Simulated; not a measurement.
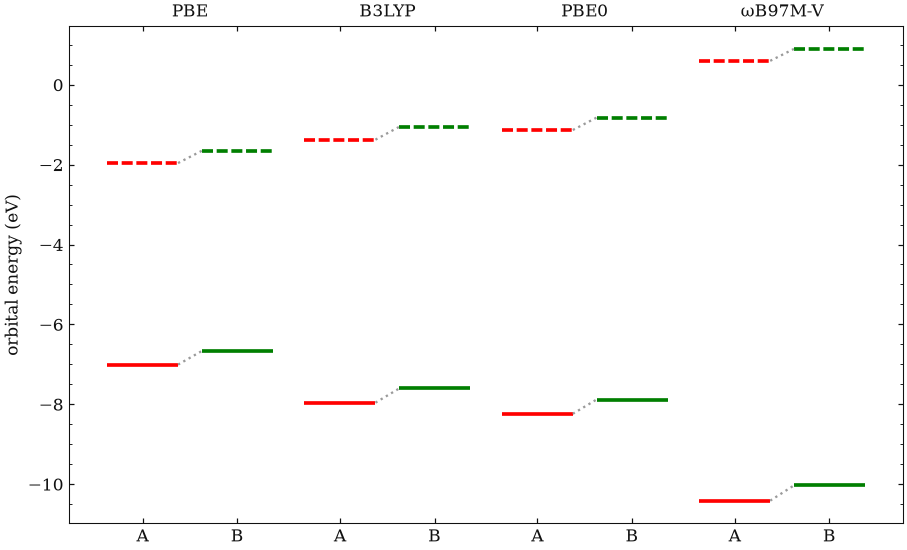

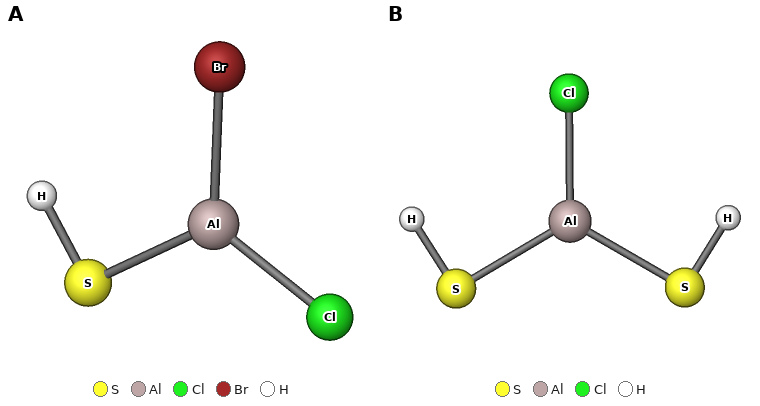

One change: A, AlHSBrCl (SMILES [SH][Al]([Cl])[Br]), becomes B, AlH₂S₂Cl (SMILES [SH][Al]([SH])[Cl]). Br on Al is replaced by SH. HOMO (solid) and LUMO (dashed) computed in def2-TZVPP at PBE0-D4/def2-TZVP geometries, both minima by their frequencies, gas phase. Empty levels above zero depend strongly on the basis.

Q: What does the change do to HOMO and LUMO?

A: PBE: the HOMO rises by 0.34 eV, the LUMO rises by 0.31 eV, and the separation goes from 5.05 to 5.01 eV. B3LYP: the HOMO rises by 0.35 eV, the LUMO rises by 0.32 eV, and the separation goes from 6.59 to 6.55 eV. PBE0: the HOMO rises by 0.36 eV, the LUMO rises by 0.31 eV, and the separation goes from 7.11 to 7.06 eV. ωB97M-V: the HOMO rises by 0.38 eV, the LUMO rises by 0.30 eV, and the separation goes from 11.01 to 10.93 eV.

Q: Do the functionals agree on the effect?

A: They agree on the direction for both levels; the HOMO shift lies between 0.34 and 0.38 eV and the LUMO shift between 0.30 and 0.32 eV, while the separations themselves differ by up to 6.0 eV between functionals.
